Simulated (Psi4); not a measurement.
**CH2BCl2F (SMILES FB(Cl)CCl) at CCSD(T)/6-31G(d) (spherical functions)**

Aim: the vertical ionisation energy of CH2BCl2F at CCSD(T)/6-31G* (spherical functions), from 2 runs. 

Program for the calculation: Psi4 1.11.

1 further run of the same task is left out (set aside as unsound or not needed).

## (1) The molecule

CH2BCl2F: 7 atoms, total charge 0, spin state singlet. SMILES: `FB(Cl)CCl`. The shape is that of a PBE0-D4/def2-TZVP optimisation. This is one conformer, not always the lowest.

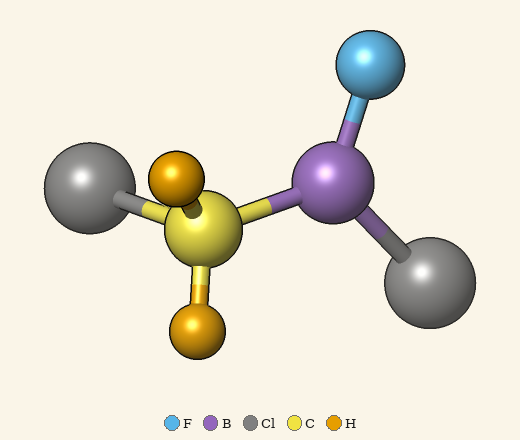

The structure, seen from a chosen angle (fluorine blue, boron purple, chlorine grey, carbon yellow, hydrogen amber).

## (2) A single-point energy at CCSD(T)/6-31G(d) (spherical functions)

The input, run.py:

```python
import psi4

psi4.set_memory('2200 MB')
psi4.set_num_threads(1)
psi4.core.set_output_file('output.dat', False)

geom = psi4.geometry("""
0 1
F      1.449400    -0.768200     1.018700
B      0.354900    -0.746900     0.290100
Cl    -0.248500    -2.263700    -0.333500
C     -0.356700     0.616100    -0.021200
Cl     0.484700     1.203800    -1.493400
H     -0.209600     1.364300     0.756900
H     -1.413000     0.526600    -0.263300
units angstrom
symmetry c1
no_reorient
no_com
""")

psi4.set_options({
    'basis': '6-31G*',
    'puream': True,
    'e_convergence': 1e-09,
    'd_convergence': 1e-08,
    'scf_type': 'pk',
    'num_frozen_docc': 13,
})

E = psi4.energy("ccsd(t)")
print(f'ccsd(t) energy: {E:.10f} Eh')
```

On the command line:

```
$ python run.py
```

output.dat (excerpt; [...] marks lines left out):

```text
[...]
  Running in c1 symmetry.
[...]
  Nuclear repulsion =  251.699498113820738
[...]
  Multiplicity = 1
[...]
  Nalpha       = 28
  Nbeta        = 28
[...]
    Number of basis functions: 82
[...]
   @RHF iter   1: -1082.16690148173802   -5.39131e-01   3.98570e-03 ADIIS/DIIS
[...]
   @RHF iter  12: -1082.22297085295986   -3.86535e-12   5.43422e-09 DIIS
[...]
    Orbital Energies [Eh]
    ---------------------
    Doubly Occupied:
       1A   -104.828808     2A   -104.827331     3A    -26.331686
       4A    -11.294452     5A    -10.571014     6A    -10.566469
       7A     -8.039066     8A     -8.036855     9A     -8.036418
      10A     -8.035025    11A     -8.031632    12A     -8.031476
      13A     -7.732825    14A     -1.645450    15A     -1.155626
      16A     -1.127659    17A     -0.937445    18A     -0.803409
      19A     -0.724330    20A     -0.703254    21A     -0.666782
      22A     -0.625434    23A     -0.575485    24A     -0.541403
      25A     -0.494805    26A     -0.482194    27A     -0.453290
      28A     -0.442087
[...]
  @RHF Final Energy: -1082.22297085295986
   => Energetics <=
    Nuclear Repulsion Energy =            251.6994981138207379
    One-Electron Energy =               -1996.3615203103604472
    Two-Electron Energy =                 662.4390513435798766
    Total Energy =                      -1082.2229708529598611
[...]
 Multipole Moments:
 ------------------------------------------------------------------------------------
     Multipole            Electronic (a.u.)      Nuclear  (a.u.)        Total (a.u.)
 ------------------------------------------------------------------------------------
 L = 1.  Multiply by 2.5417464519 to convert [e a0] to [Debye]
 Dipole X            :        -29.0631926           28.4813852           -0.5818074
 Dipole Y            :         43.8994081          -43.6131782            0.2862298
 Dipole Z            :         38.4904925          -37.9307718            0.5597207
 Magnitude           :                                                    0.8565714
[...]
      * MP2 total energy                      = -1082.849677783686730
[...]
      * CCSD total energy                     = -1082.890105067728882
[...]
      * CCSD(T) total energy                  = -1082.907585161849966
```

The script printed:

```text
ccsd(t) energy: -1082.9075851618 Eh
```

It took 18 s on 1 thread of AMD EPYC 9R45 (Zen 5), shared host; peak memory 0.44 GiB.

## (3) The doublet cation at the same level

The input, ch2bcl2f.xyz:

```xyz
7
CH2BCl2F
F      1.449400    -0.768200     1.018700
B      0.354900    -0.746900     0.290100
Cl    -0.248500    -2.263700    -0.333500
C     -0.356700     0.616100    -0.021200
Cl     0.484700     1.203800    -1.493400
H     -0.209600     1.364300     0.756900
H     -1.413000     0.526600    -0.263300
```

The input, job.py:

```python
import psi4

psi4.set_memory('2200 MB')
psi4.set_num_threads(1)
psi4.core.set_output_file('output.dat', False)

with open('ch2bcl2f.xyz') as f:
    atoms = ''.join(f.readlines()[2:])
geom = psi4.geometry('1 2\n' + atoms + 'symmetry c1\nno_reorient\nno_com')

options = {'basis': '6-31G*', 'reference': 'uhf', 'puream': True, 'e_convergence': 1e-09, 'd_convergence': 1e-08, 'scf_type': 'pk', 'num_frozen_docc': 13, 'maxiter': 100}
psi4.set_options(options)

e_tot = psi4.energy("ccsd(t)", molecule=geom)
print('E =', round(e_tot, 9))
```

On the command line:

```
$ python job.py
```

output.dat (excerpt; [...] marks lines left out):

```text
[...]
  Running in c1 symmetry.
[...]
  Nuclear repulsion =  251.699498113820738
[...]
  Multiplicity = 2
[...]
  Nalpha       = 28
  Nbeta        = 27
[...]
    Number of basis functions: 82
[...]
   @UHF iter   1: -1081.72252616862238   -9.47560e-02   4.81174e-03 ADIIS/DIIS
[...]
   @UHF iter  26: -1081.83238548207009   -1.13687e-12   7.43349e-09 DIIS
[...]
   @S^2 Observed:                7.592121940E-01
[...]
    Orbital Energies [Eh]
    ---------------------
    Alpha Occupied:
       1A   -105.215950     2A   -105.000691     3A    -26.510610
       4A    -11.548105     5A    -10.951360     6A    -10.741738
       7A     -8.436897     8A     -8.414328     9A     -8.410932
      10A     -8.209707    11A     -8.207589    12A     -8.206807
      13A     -7.937886    14A     -1.821785    15A     -1.513275
      16A     -1.303846    17A     -1.213334    18A     -0.989334
      19A     -0.940781    20A     -0.915499    21A     -0.889879
      22A     -0.870876    23A     -0.860123    24A     -0.824550
      25A     -0.775214    26A     -0.726794    27A     -0.658319
      28A     -0.645934
    Alpha Virtual:
[...]
  @UHF Final Energy: -1081.83238548207009
   => Energetics <=
    Nuclear Repulsion Energy =            251.6994981138207379
    One-Electron Energy =               -1982.7513078362158012
    Two-Electron Energy =                 649.2194242403251110
    Total Energy =                      -1081.8323854820700944
  UHF NO Occupations:
  HONO-2 :   26  A 1.9988572
  HONO-1 :   27  A 1.9971104
[...]
 Multipole Moments:
 ------------------------------------------------------------------------------------
     Multipole            Electronic (a.u.)      Nuclear  (a.u.)        Total (a.u.)
 ------------------------------------------------------------------------------------
 L = 1.  Multiply by 2.5417464519 to convert [e a0] to [Debye]
 Dipole X            :        -28.6217683           28.4813852           -0.1403831
 Dipole Y            :         45.2850241          -43.6131782            1.6718459
 Dipole Z            :         36.5820278          -37.9307718           -1.3487440
 Magnitude           :                                                    2.1526463
[...]
      * MP2 total energy                      = -1082.440290995966734
[...]
      * CCSD total energy                     = -1082.488533874465247
[...]
      * CCSD(T) total energy                     = -1082.508368243821224
```

On the terminal:

```text
E = -1082.508368244
```

Run time: 88 s. Hardware: 1 thread of AMD EPYC 9R45 (Zen 5), shared host; peak memory 0.45 GiB.

## (4) Summary of results

Level: CCSD(T)/6-31G* (spherical functions), 13 core orbitals frozen.

| quantity | value |
| --- | --- |
| singlet CH2BCl2F: total energy | -1082.90759 Eh |
| singlet CH2BCl2F: HOMO energy (Hartree–Fock orbitals) | -12.03 eV |
| singlet CH2BCl2F: LUMO energy (Hartree–Fock orbitals) | 2.84 eV |
| singlet CH2BCl2F: HOMO–LUMO gap (Hartree–Fock orbitals) | 14.87 eV |
| singlet CH2BCl2F: correlation energy (13 core orbitals frozen) | -684.6 mEh |
| singlet CH2BCl2F: (T) correction | -17.48 mEh |
| singlet CH2BCl2F: T1 diagnostic | 0.012 |
| doublet cation: total energy | -1082.50837 Eh |
| doublet cation: HOMO energy (Hartree–Fock orbitals) (highest over α and β) | -17.55 eV |
| doublet cation: LUMO energy (Hartree–Fock orbitals) (lowest over α and β) | -9.18 eV |
| doublet cation: correlation energy (13 core orbitals frozen) | -676.0 mEh |
| doublet cation: (T) correction | -19.83 mEh |
| doublet cation: ⟨S²⟩ of the reference determinant | 0.759 |
| doublet cation: T1 diagnostic | 0.049 |
| vertical ionisation energy (to the doublet cation) | 10.863 eV |

Removing an electron at fixed nuclei costs 10.86 eV (251 kcal/mol). The triples (singlet CH2BCl2F) make up 2.6 % of the correlation energy. The T1 diagnostic (doublet cation) of 0.049 is above the customary mark for such species, so a single reference may not serve. The triples (doublet cation) make up 2.9 % of the correlation energy.
